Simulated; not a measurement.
# The band structure of SnO₂

A single layer of SnO₂ with a hexagonal cell, 2.4 Å from its lowest to its highest nuclei; a = 3.063 Å in the plane. The plot shows bands computed with PBEsol (a plane-wave cutoff of 420 eV and 9 × 9 × 1 k-points). Dots are the computed points. Zero is the top of the valence band.

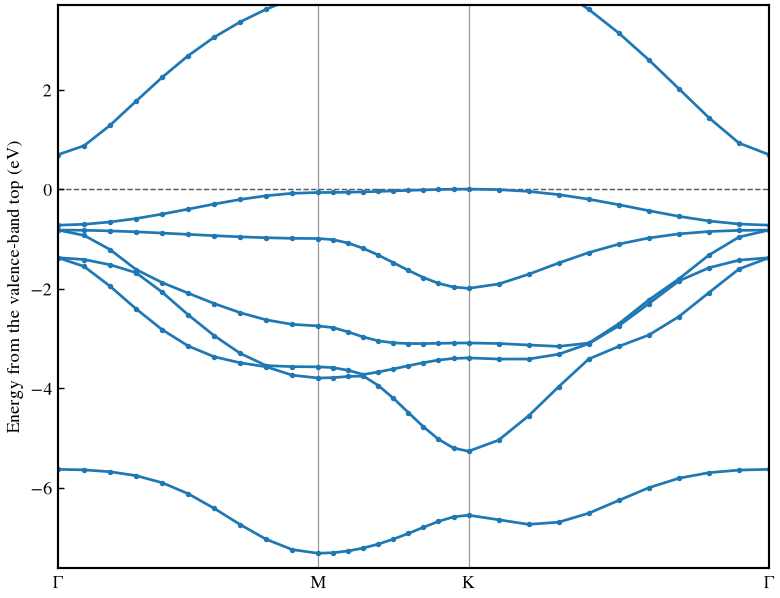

**Where on the path does the valence band peak?** At K.

**Where is the bottom of the conduction band?** At Γ.

**Is the gap on this path direct, and how large is it?** Indirect, 0.69 eV; the smallest vertical gap is 1.42 eV.

Spin–orbit coupling is left out.

Measured cost: 1.7 s on 8 threads of Arm Neoverse V2, shared host (SCF and bands, PBEsol, SnO2, 3 atoms, k-mesh 9×9×1, cutoff 420 eV).
